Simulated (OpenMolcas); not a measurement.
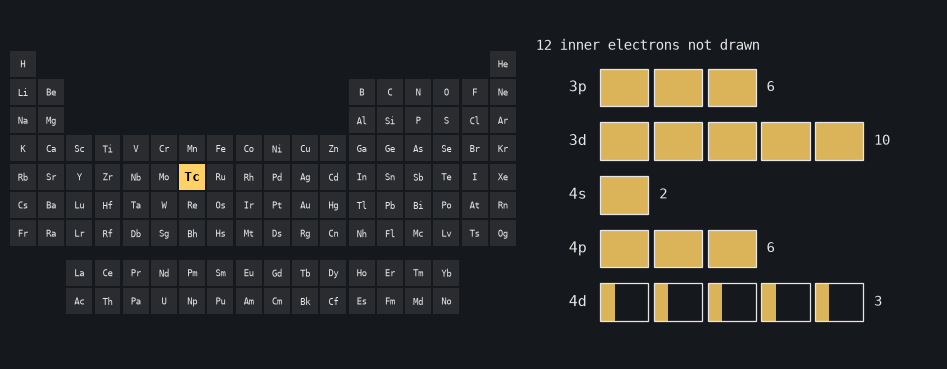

*Left, the place of technetium in the periodic table; right, the outer shells of the leading configuration of the lowest level: a box for each of the 2l + 1 orbitals, shaded by the share of the shell that is filled, with the electron count at the right.*

# Multiconfigurational calculation: Tc⁴⁺ complex (part 1 of 2)

System: Tc⁴⁺ with 6 ligands (Br; octahedron, 2.71 Å), neutralised by 6 outer point charges of +0.33 e, whose field is part of the energies.
Method: state-averaged CASSCF, active space 3 electrons in the shell 4d, basis ANO-RCC-VDZP on the metal and ANO-RCC-VDZP on the ligands, DKH2 scalar Hamiltonian, spin-orbit coupling by RASSI with atomic mean-field integrals (OpenMolcas).

Log (extracts):
```
--- SEWARD ---
Basis set label: TC.ANO-RCC...6S5P3D1F.

      Electronic valence basis set:
      ------------------
      Associated Effective Charge  43.000000 au
      Associated Actual Charge     43.000000 au
      Nuclear Model: Point charge

      Shell  nPrim  nBasis  Cartesian Spherical Contaminant
         s      21       6        X
         p      18       5        X
         d      13       3                 X
         f       6       1                 X
                  Relativistic Douglas-Kroll-Hess integrals:
                    - DKH order of Hamiltonian: 2
                    - DKH order of Properties : 0
                  Atomic mean-field integrals
--- RASSCF ---
Wave function specifications:
      -----------------------------

      Number of closed shell electrons         252
      Number of electrons in active shells       3
      Max number of holes in RAS1 space          0
      Max nr of electrons in RAS3 space          0
      Number of inactive orbitals              126
      Number of active orbitals                  5
      Number of secondary orbitals              74
      Spin quantum number                      1.5
      State symmetry                             1
Orbital specifications:
      -----------------------

      Symmetry species                           1   2
                                                ag  au
      Frozen orbitals                            0   0
      Inactive orbitals                         63  63
      Active orbitals                            5   0
      RAS1 orbitals                              0   0
      RAS2 orbitals                              5   0
      RAS3 orbitals                              0   0
      Secondary orbitals                        34  40
      Deleted orbitals                           0   0
      Number of basis functions                102 103
      Number of CSFs                            10
      Number of root(s) required                10
      Iter CI   SX   CI       RASSCF       Energy    max ROT     max BLB   max BLB  Level Ln srch  Step   QN
          iter iter root      energy       change     param      element    value   shift minimum  type update
 Nr of preliminary CI iterations:   1
      Total energies have been shifted. Add               -19000.00 au
        1   1   16    0  -907.91002929    0.00E+00  -9.19E-02   16  71 2  2.71E-01*  1.48   0.00    SX    NO
        2   1   15    0  -908.51673698   -6.07E-01* -9.44E-02   16  71 2  1.73E-01*  1.25   0.00    SX    NO
        3   1   15    0  -908.77662694   -2.60E-01* -8.38E-02   58  66 1  1.42E-01*  1.07   0.00    SX    NO
        4   1   15    0  -908.89366016   -1.17E-01*  5.97E-02   58  66 1  9.86E-02*  0.94   0.00    SX    NO
        5   1   15    0  -908.94383445   -5.02E-02*  5.70E-02   58  66 1  6.28E-02*  0.87   2.27    LS   YES
        6   1   15    0  -908.96725325   -2.34E-02*  3.44E-02   16  71 2 -2.52E-02*  0.80   1.34    QN   YES
        7   1   14    0  -908.98029300   -1.30E-02*  2.18E-02   16  71 2 -2.08E-02*  0.80   1.72    LS   YES
        8   1   15    0  -908.98300297   -2.71E-03* -8.55E-03    7  74 2 -2.23E-02*  0.79   1.13    QN   YES
        9   1   14    0  -908.98582185   -2.82E-03* -6.61E-03   16  69 1 -1.05E-02*  0.80   1.81    LS   YES
       10   1   14    0  -908.98652704   -7.05E-04* -5.22E-03   58  66 1  6.76E-03*  0.81   1.05    QN   YES
        ...
       22   1    9    0  -908.98730115   -1.81E-07* -4.69E-05    3  76 2 -1.95E-04*  0.80   1.02    QN   YES
       23   1    8    0  -908.98730123   -8.65E-08* -3.50E-05    6  76 2  6.77E-05   0.80   1.75    LS   YES
       24   1    7    0  -908.98730125   -1.71E-08* -1.10E-05    3  76 2  7.29E-05   0.80   0.97    QN   YES
       25   1    7    0  -908.98730126   -9.10E-09  -1.07E-05    3  76 2  1.61E-05   0.80   1.43    QN   YES
      Convergence after 25 iterations
       26   1    7    0  -908.98730126   -2.03E-09  -1.07E-05    3  76 2 -6.16E-06   0.80   1.43    QN   YES
      Natural orbitals and occupation numbers for root  1
      sym 1:   1.000000   1.000000  -0.000000   1.000000  -0.000000
      Natural orbitals and occupation numbers for root  2
      sym 1:   0.001646   1.000000   0.001646   0.998354   0.998354
      Natural orbitals and occupation numbers for root  3
      sym 1:   1.000000   0.004163   0.995837   0.004163   0.995837
::    RASSCF root number  1 Total energy: -19909.09052269
::    RASSCF root number  2 Total energy: -19909.01770758
::    RASSCF root number  3 Total energy: -19909.01770758
::    RASSCF root number  4 Total energy: -19909.01770758
::    RASSCF root number  5 Total energy: -19908.98996947
::    RASSCF root number  6 Total energy: -19908.98996947
::    RASSCF root number  7 Total energy: -19908.98996947
::    RASSCF root number  8 Total energy: -19908.91981960
::    RASSCF root number  9 Total energy: -19908.91981960
::    RASSCF root number 10 Total energy: -19908.91981960
--- RASSCF ---
Wave function specifications:
      -----------------------------

      Number of closed shell electrons         252
      Number of electrons in active shells       3
      Max number of holes in RAS1 space          0
      Max nr of electrons in RAS3 space          0
      Number of inactive orbitals              126
      Number of active orbitals                  5
      Number of secondary orbitals              74
      Spin quantum number                      0.5
      State symmetry                             1
Orbital specifications:
      -----------------------

      Symmetry species                           1   2
                                                ag  au
      Frozen orbitals                            0   0
      Inactive orbitals                         63  63
      Active orbitals                            5   0
      RAS1 orbitals                              0   0
      RAS2 orbitals                              5   0
      RAS3 orbitals                              0   0
      Secondary orbitals                        34  40
      Deleted orbitals                           0   0
      Number of basis functions                102 103
      Number of CSFs                            40
      Number of root(s) required                40
      Iter CI   SX   CI       RASSCF       Energy    max ROT     max BLB   max BLB  Level Ln srch  Step   QN
          iter iter root      energy       change     param      element    value   shift minimum  type update
 Nr of preliminary CI iterations:   1
      Total energies have been shifted. Add               -19000.00 au
        1   1    8    0  -908.92142228    0.00E+00  -9.72E-03   64  70 1 -1.01E-02*  0.83   0.00    SX    NO
        2   1    8    0  -908.92228427   -8.62E-04*  5.25E-03   60  64 1 -6.72E-03*  0.83   0.00    SX    NO
        3   1    8    0  -908.92264441   -3.60E-04* -3.37E-03   60  64 1 -5.08E-03*  0.83   0.00    SX    NO
        4   1    8    0  -908.92281908   -1.75E-04* -2.66E-03   60  64 1 -4.00E-03*  0.83   0.00    SX    NO
        5   1    8    0  -908.92291239   -9.33E-05* -3.91E-03   60  64 1 -3.16E-03*  0.83   2.50    LS   YES
        6   1    7    0  -908.92300049   -8.81E-05* -3.84E-03   60  64 1 -1.92E-03*  0.83   2.00    LS   YES
        7   1    7    0  -908.92302981   -2.93E-05*  9.23E-04   55  66 1 -1.28E-03*  0.83   1.02    QN   YES
        8   1    7    0  -908.92304402   -1.42E-05*  1.37E-03   55  66 1 -1.07E-03*  0.83   2.50    LS   YES
        9   1    7    0  -908.92305738   -1.34E-05*  1.28E-03   55  66 1 -7.58E-04*  0.83   1.93    LS   YES
       10   1    7    0  -908.92306143   -4.05E-06*  5.45E-04   50  76 2 -8.92E-04*  0.83   1.00    QN   YES
       11   1    7    0  -908.92306552   -4.09E-06*  1.25E-03   55  66 1 -6.48E-04*  0.83   1.83    QN   YES
       12   1    7    0  -908.92306900   -3.48E-06*  5.95E-04   55  66 1 -3.35E-04*  0.83   1.35    QN   YES
       13   1    6    0  -908.92306974   -7.43E-07* -2.13E-04   57  69 1  1.81E-04*  0.83   1.39    QN   YES
       14   1    6    0  -908.92306994   -1.96E-07*  8.27E-05   57  69 1  1.13E-04*  0.83   1.44    QN   YES
       15   1    5    0  -908.92306999   -5.21E-08*  3.44E-05   57  69 1  4.57E-05   0.83   1.33    QN   YES
       16   1    5    0  -908.92307000   -7.84E-09   1.06E-05   63  73 2  1.34E-05   0.83   2.50    QN   YES
      Convergence after 16 iterations
       17   1    5    0  -908.92307000   -1.81E-09   1.06E-05   63  73 2  5.88E-06   0.83   2.50    QN   YES
      Natural orbitals and occupation numbers for root  1
      sym 1:   0.985153   1.007047   0.004810   0.979653   0.023337
      Natural orbitals and occupation numbers for root  2
      sym 1:   0.996082   0.974189   0.023337   1.001582   0.004810
      Natural orbitals and occupation numbers for root  3
      sym 1:   0.997119   0.999156   0.012585   0.981321   0.009819
::    RASSCF root number  1 Total energy: -19909.02513512
::    RASSCF root number  2 Total energy: -19909.02513512
::    RASSCF root number  3 Total energy: -19909.02219002
::    RASSCF root number  4 Total energy: -19909.02219002
::    RASSCF root number  5 Total energy: -19909.02219002
::    RASSCF root number  6 Total energy: -19908.99330366
::    RASSCF root number  7 Total energy: -19908.99330366
::    RASSCF root number  8 Total energy: -19908.99330366
::    RASSCF root number  9 Total energy: -19908.96736970
::    RASSCF root number 10 Total energy: -19908.96713084
::    RASSCF root number 11 Total energy: -19908.96713084
::    RASSCF root number 12 Total energy: -19908.96713084
::    RASSCF root number 13 Total energy: -19908.95914357
::    RASSCF root number 14 Total energy: -19908.95914357
::    RASSCF root number 15 Total energy: -19908.95914357
::    RASSCF root number 16 Total energy: -19908.95025365
::    RASSCF root number 17 Total energy: -19908.95025365
::    RASSCF root number 18 Total energy: -19908.94614484
::    RASSCF root number 19 Total energy: -19908.94614484
::    RASSCF root number 20 Total energy: -19908.94614484
::    RASSCF root number 21 Total energy: -19908.92045015
::    RASSCF root number 22 Total energy: -19908.92045015
::    RASSCF root number 23 Total energy: -19908.92045015
::    RASSCF root number 24 Total energy: -19908.91435385
::    RASSCF root number 25 Total energy: -19908.88752751
::    RASSCF root number 26 Total energy: -19908.88752751
::    RASSCF root number 27 Total energy: -19908.88752751
::    RASSCF root number 28 Total energy: -19908.88513422
::    RASSCF root number 29 Total energy: -19908.88513422
::    RASSCF root number 30 Total energy: -19908.88513422
```

(Continued in part 2.) Outcome of the run: converged.

Timing: the OpenMolcas run behind this (7 atoms in its input) took 99 s of wall time on one thread of Arm Neoverse V1. Command: `OMP_NUM_THREADS=1 MOLCAS_MEM=2457 MOLCAS_PROJECT=a pymolcas a.inp > a.log`. The host was shared with other jobs.
